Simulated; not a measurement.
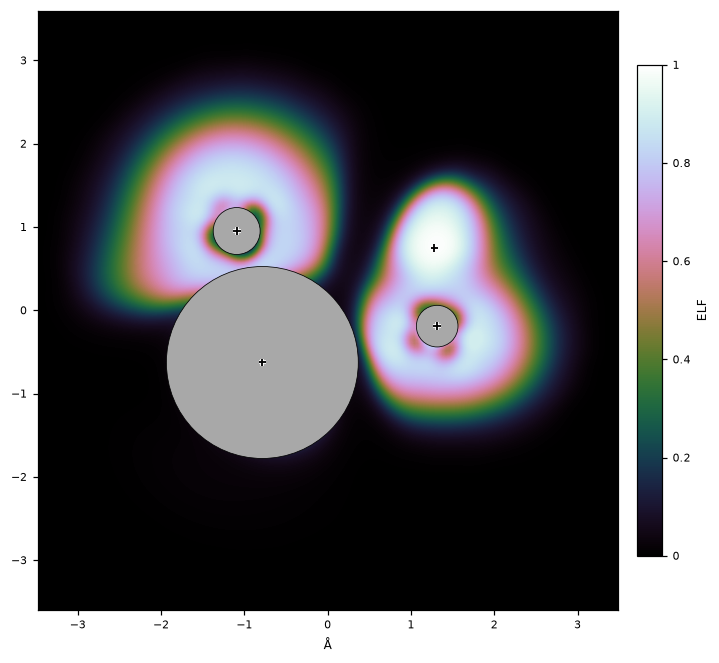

The electron localisation function on a plane through atoms (crosses mark nuclei in the plane; grey discs cover the cores).

Theory: RKS PBE0-D4/def2-TZVPP.

Candidates:
A. CH₅AlCl₂
B. F₃HOTi
C. C₂H₇ClSi

Which candidate gave the map?

Candidate B: F₃HOTi on the plane of atoms F2, Ti1 and O3, which holds Ti, F, O and H. Ti–O (1.61 Å): the ELF peaks at about 0.80 in the valence shell of O, 0.5 Å from its nucleus, and drops to about 0.40 between the two atoms. F–H (0.94 Å): the ELF climbs to about 1 towards the hydrogen, as it does in any bond to H: an ordinary covalent bond to hydrogen.

Timing: 3 timed runs behind this (PBE0-D4/def2-TZVPP) took 2.4 to 4 s of wall time each, on 4 threads of various Arm Neoverse and Intel Xeon processors. Shared hosts; development build.
